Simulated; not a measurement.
# Run report: Ge, single-point calculation

- system: Ge (2 atoms in the cell)
- method: DFT, b3pw, plane waves, PAW

The structure was built on a prototype by a generator. The geometry comes from this level: r2SCAN.

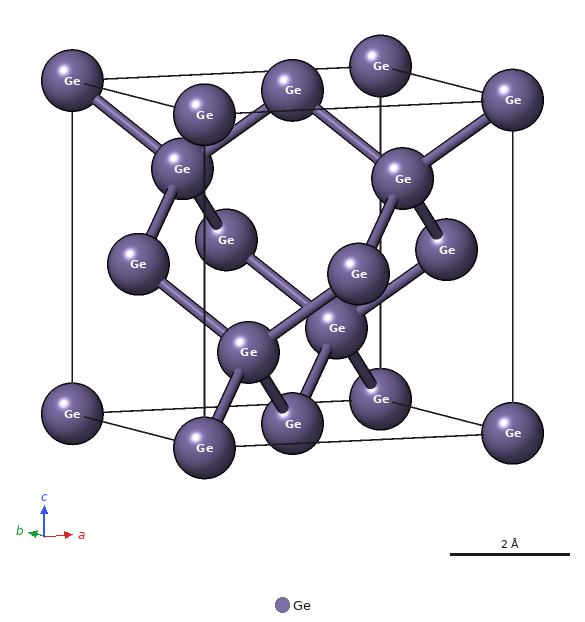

The structure as given in the input (ball-and-stick view of the cell 4 times as large as that of the calculation, set on its symmetry axes, seen at an oblique angle).

Input:
```yaml
crystal:
  lattice:
    - [0.0, 2.8368735118, 2.8368735118]
    - [2.8368735118, 0.0, 2.8368735118]
    - [2.8368735118, 2.8368735118, 0.0]
  atoms:
    - { symbol: Ge, position: [0.0, 0.0, 0.0] }
    - { symbol: Ge, position: [0.25, 0.25, 0.25] }
kpoints:
  mp_grid: { grid: [6, 6, 6] }
hamiltonian:
  xc: b3pw
scf:
  occupations: { method: fermi_dirac, width: 0.02 }
  n_extra_bands: 4
output:
  forces: true
  stress: true
  eigenvalues: true
```

Run on 4 CPU threads, shared host.

Run as:
```bash
dft run input.yaml --threads 4 --pin off --max-ram 3686MiB --backend cpu --events-out ev --progress --plain --runs-dir out
```

What the program printed:
```
Error: YAML parse error: error: line 12 column 7: hamiltonian.xc: unknown variant `b3pw`, expected one of `lda`, `lda-pw`, `pw92`, `pbe`, `pbesol`, `rpbe`, `revpbe`, `blyp`, `pbe0`, `revpbe0`, `b3lyp`, `b3lyp5`, `hse06`, `wpbeh`, `hiss`, `lc_wpbe`, `cam_b3lyp`, `hf`, `r2scan`, `r2scanh`, `r2scan0`, `r2scan50`
  --> <input>:12:7
   |
10 |   mp_grid: { grid: [6, 6, 6] }
11 | hamiltonian:
12 |   xc: b3pw
   |       ^ hamiltonian.xc: unknown variant `b3pw`, expected one of `lda`, `lda-pw`, `pw92`, `pbe`, `pbesol`, `rpbe`, `revpbe`, `blyp`, `pbe0`, `revpbe0`, `b3lyp`, `b3lyp5`, `hse06`, `wpbeh`, `hiss`, `lc_wpbe`, `cam_b3lyp`, `hf`, `r2scan`, `r2scanh`, `r2scan0`, `r2scan50`
13 | scf:
14 |   occupations: { method: fermi_dirac, width: 0.02 }
   |
```

What the run reported:

- outcome: refused by the program
- space group (tolerance 0.01 Å): Fd-3m (227)

Some settings of this run were drawn to be unusual or wrong. The program refused the input: “YAML parse error: error: line 12 column 7: hamiltonian.xc: unknown variant `b3pw`, expected one of `lda`, `lda-pw`, `pw92`, `pbe`, `pbesol`, `rpbe`, `revpbe`, `blyp`, `pbe0`, `revpbe0`, `b3lyp`, `b3lyp5`, `hse06`, `wpbeh`, `hiss`, `lc_wpbe`, `cam_b3lyp`, `hf`, `r2scan`, `r2scanh`, `r2scan0`, `r2scan50` --> …”

Run time: the run behind this (2 atoms in its input) lasted 0.02 s of wall time on 4 threads (processor not recorded). The program was a development build.
